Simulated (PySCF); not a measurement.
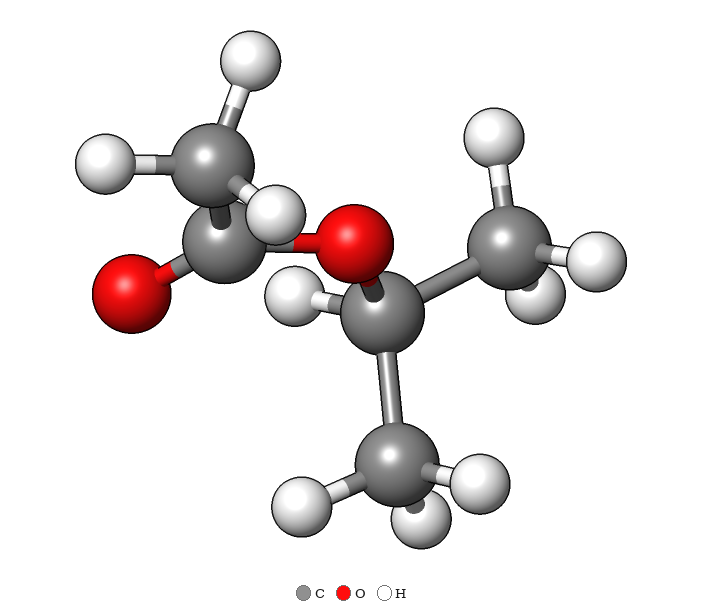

Source: calculation with PySCF.

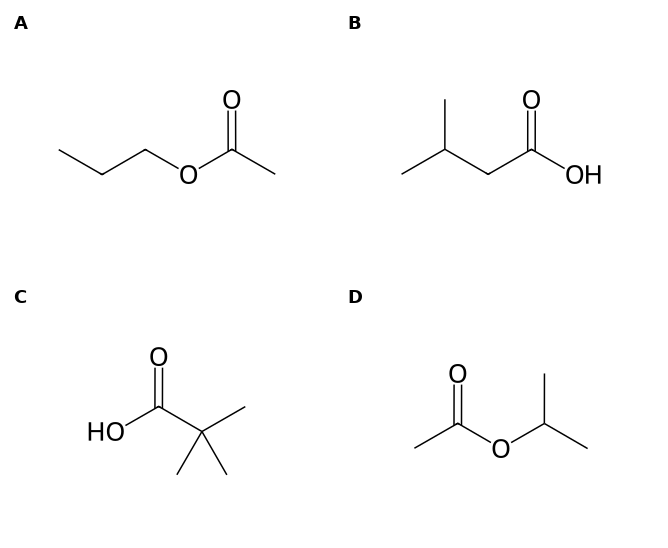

The first picture shows one of the molecules drawn in the second. Which?

Answer. D, `CC(=O)OC(C)C`.

Timing: 4 timed runs behind this (inputs of 17 atoms) took 45 to 88 s of wall time each, on one thread (processor not recorded).
